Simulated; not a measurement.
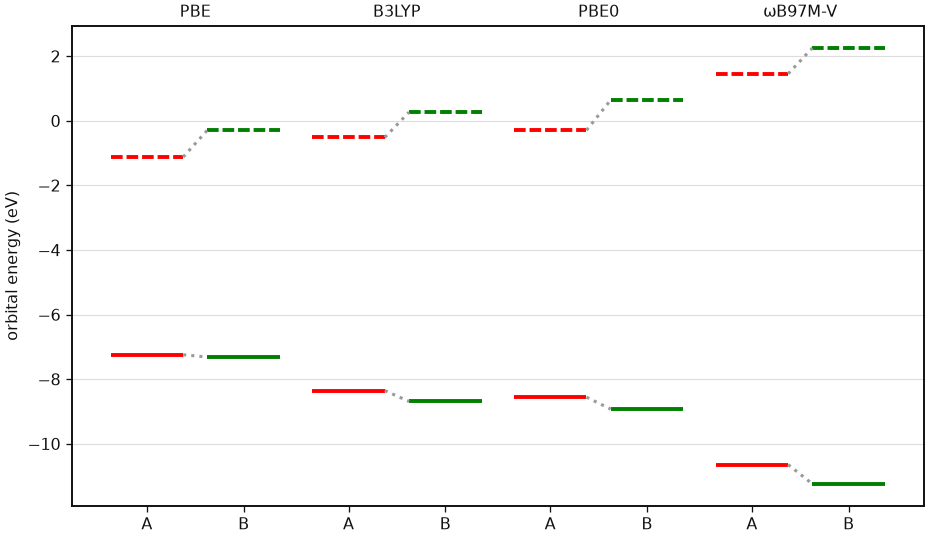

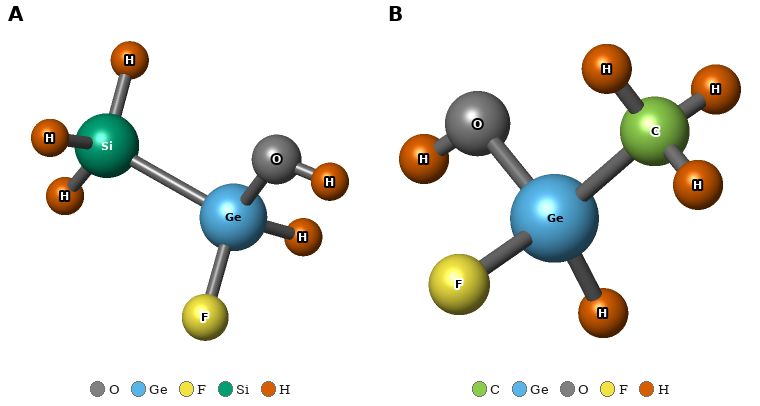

One change: A, GeSiH₅OF (SMILES [OH][Ge@@H]([F])[SiH3]), becomes B, CH₅FGeO (SMILES [CH3][Ge@H]([OH])[F]). SiH₃ on Ge is replaced by CH₃. HOMO (solid) and LUMO (dashed) computed in def2-TZVPP at PBE0-D4/def2-TZVP geometries, both minima by their frequencies, gas phase. Empty levels above zero depend strongly on the basis.

What does the change do to HOMO and LUMO?

Answer. PBE: the HOMO falls by 0.07 eV, the LUMO rises by 0.83 eV, and the separation goes from 6.12 to 7.02 eV. B3LYP: the HOMO falls by 0.34 eV, the LUMO rises by 0.78 eV, and the separation goes from 7.84 to 8.96 eV. PBE0: the HOMO falls by 0.37 eV, the LUMO rises by 0.94 eV, and the separation goes from 8.26 to 9.57 eV. ωB97M-V: the HOMO falls by 0.60 eV, the LUMO rises by 0.80 eV, and the separation goes from 12.10 to 13.49 eV.

Do the functionals agree on the effect?

Answer. They agree on the direction for both levels; the HOMO shift lies between −0.60 and −0.07 eV and the LUMO shift between 0.78 and 0.94 eV, while the separations themselves differ by up to 6.5 eV between functionals.
